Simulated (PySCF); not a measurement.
C2H2NO2 (SMILES [N]=COC=O) (doublet)

```xyz
7

N     1.2071    1.1974    0.0409
C     1.1419   -0.0191    0.0007
O    -0.0210   -0.7884   -0.0306
C    -1.1360   -0.0661   -0.0114
O    -1.1879    1.1220    0.0290
H     2.0041   -0.6963   -0.0171
H    -2.0049   -0.7445   -0.0387
```

Geometry: GFN2-xTB.

Level of theory: UKS B3LYP, pcH-1 on C H N O, non-relativistic, mean-field spin-orbit, GIAO (PySCF).

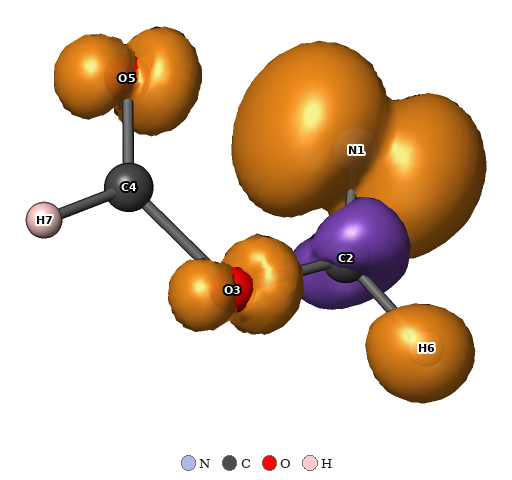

Figure 1. Isosurfaces of the spin density (α minus β) at +0.04 (orange) and −0.04 e/Å³ (purple), seen at a tilt.

> Which atoms carry the spin?

The unpaired spin (1 electron) lies mostly on N1 (about 0.7) and O5 (about 0.1), in electrons by Hirshfeld's partition.

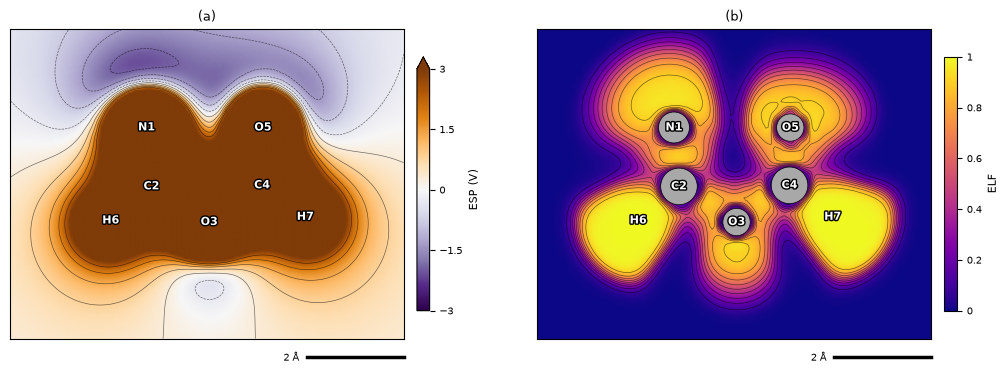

Figure 2. (a) molecular electrostatic potential; (b) ELF on the molecular plane. Grey discs cover the atomic cores in the ELF map.

> Read the bonding off the picture.

The plane passes through N, C, O and H nuclei.
C–O (1.19 Å): the ELF peaks at about 0.85 between the atoms (a multiple bond).
C–N (1.22 Å): the ELF peaks at about 0.90 between the atoms: a multiple bond.
C–H (1.10 Å): the ELF climbs to about 1 towards the hydrogen, as it does in any bond to H; an ordinary covalent bond to hydrogen.
C–O (1.33 Å): the ELF peaks at about 0.90 between the atoms (a shared but strongly polarised pair).
The ELF also peaks beside O3, O5 and N1, away from the bonds: non-bonding electrons, paired or unpaired.
In this plane, outside the dense part of the molecule, the potential is most negative (−2.1 V) near N1.

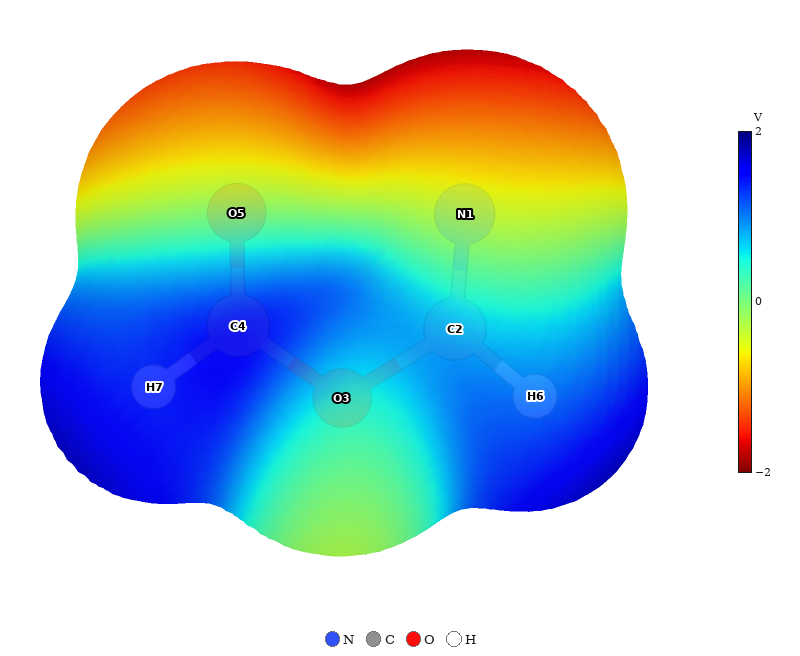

Figure 3. The electrostatic potential painted on the density surface at 0.002 e/bohr³, seen across its widest extent; red is negative and blue positive.

> Where is the surface potential most negative and most positive?

The most negative region (about −1.8 V) lies over N1 and O5, the most positive (about +1.7 V) over H6 and H7.

Timing: the PySCF run behind this (7 atoms in its input) took 32 s of wall time on one thread of Intel Xeon at 2.5 GHz, with a peak memory of 0.5 GiB. The host was shared with other jobs, which can slow a run.
